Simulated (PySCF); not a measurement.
**C4H5P3 (SMILES Cc1pcpcp1): density, localisation and related maps**

Input file:

```
{"job": {"kind": "uv", "xc": "PBE0", "basis": "def2-SVPD", "nstates": 8, "ntriplets": 3}, "charge": 0, "multiplicity": 1}
C      2.150398    -0.109723     0.527050
C      0.679407    -0.034875     0.187320
P      0.077077     1.589570    -0.007781
C     -1.591897     1.452096    -0.435215
P     -2.685463     0.136530    -0.685936
C     -1.743179    -1.282431    -0.390841
P     -0.100940    -1.588022     0.053054
H      2.744746    -0.154656    -0.387527
H      2.469588     0.769899     1.085152
H      2.374422    -1.001995     1.110732
H     -2.058783     2.425133    -0.577672
H     -2.314178    -2.202214    -0.504364
```

Command:

```sh
OMP_NUM_THREADS=1 python probes_run.py task.json out
```

Geometry: GFN2-xTB.

Computed with PBE0/def2-SVPD, SCF density, gas phase (PySCF 2.14.0).

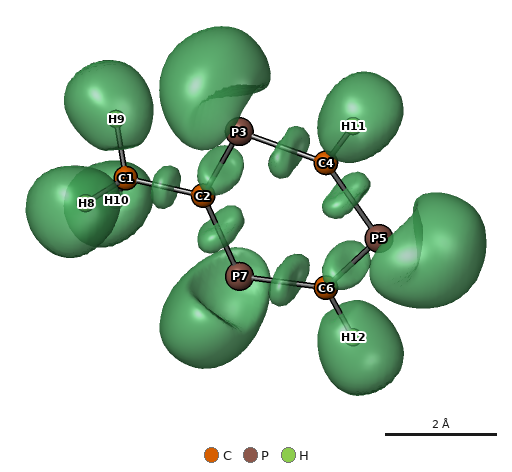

Figure 1. Isosurface of the ELF at 0.85 (green), seen at a tilt. Only the valence region is drawn (cores and ρ < 0.01 e/Å³ removed).

> Identify the bonds, lone pairs and shells in this picture.

The surface consists of one region between bonded C–C atoms (shared pairs), six regions between bonded C–P atoms (shared pairs), five regions around hydrogen nuclei and three lobes on P, pointing away from the bonds (lone pairs).


C–C (1.51 Å): the ELF peaks at about 0.95 between the atoms: localised, covalent bonding. C–P (1.73 Å): the ELF peaks at about 0.95 between the atoms, as expected for a covalent bond.

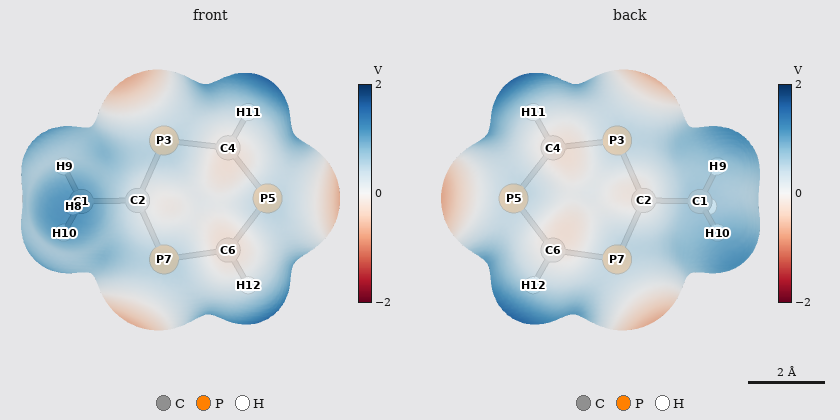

Figure 2. The electrostatic potential painted on the density surface at 0.004 e/bohr³, seen from the front and from behind; the colour scale runs from red (negative) to blue (positive).

> Describe the electrostatic potential map.

The most negative region (about −0.6 V) lies over P3, P5 and P7, the most positive (about +1.5 V) over H11 and H12.

> How polar is the molecule by this calculation?

Its dipole moment is 0.70 D.

Time and hardware: the TDDFT PBE0/def2-SVPD run behind this (12 atoms in its input) needed 85 s on one thread (processor not recorded).
